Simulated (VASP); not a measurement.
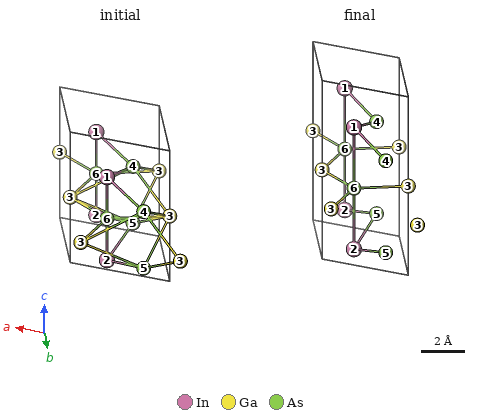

The structure of crystalline In2GaAs3 (a generated structure, set up in P-6m2) before (left) and after (right) a relaxation, at one scale.

The picture is a ball-and-stick view of the cell of the calculation, repeated 1 × 2 × 1 with one cell outlined, seen from a free direction.

The run lets cell and atoms move.

These are results of Kohn-Sham DFT of a periodic cell, PBE, VASP PAW PBE potentials, recommended in VASP, not measurements.

Input file:
```
PREC = Normal
ENCUT = 520
EDIFF = 1E-4
ISMEAR = 0
SIGMA = 0.15
LREAL = False
LASPH = True
NELM = 60
ALGO = Fast
ISIF = 3
LWAVE = False
LCHARG = False
GGA = PE
IBRION = 2
NSW = 24
EDIFFG = -0.08
```

Run as
```bash
cat potpaw_PBE.64/In_d/POTCAR potpaw_PBE.64/Ga_d/POTCAR potpaw_PBE.64/As/POTCAR > POTCAR
mpirun -np 1 vasp_std > vasp.out
```

### Summarise the run.

The relaxation stopped without meeting its thresholds, so the last structure isn't shown to be converged. After 23 geometry steps the energy has fallen by 4.220 eV per cell of the calculation. Largest force component: 4.2 eV/Å at the start, 0.23 eV/Å at the end. Pressure: 11.39 GPa at the start and −0.14 GPa at the end. The largest moves relative to the cell, 0.38 Å, are those of As4 and As5. As5 goes along −c. Largest moves by element: As 0.38 Å, In 0.22 Å. Ga stays in place. The volume changes by +2.6 %, with a = b 5.176 → 4.483 Å (−13.4 %), c 6.786 → 9.280 Å (+36.8 %). Some distances before and after: As4–As5 2.946 → 4.781 Å, In1–As6 2.156 → 3.167 Å, In1–In2 2.473 → 2.947 Å, Ga3–As6 2.989 → 2.589 Å. Among the angles between lasting bonds that change: In1–In2–As5 102.9° → 106.7°, As5–In2–As6 77.1° → 73.3°, As5–In2–As5 115.2° → 112.1°. The space group stays P-6m2 (No. 187).

The PBE cell relaxation behind this (6 atoms in its input) lasted 4.5 min of wall time on one MPI rank of AMD EPYC 9R45 (Zen 5). The host was shared with other jobs, which can slow a run.
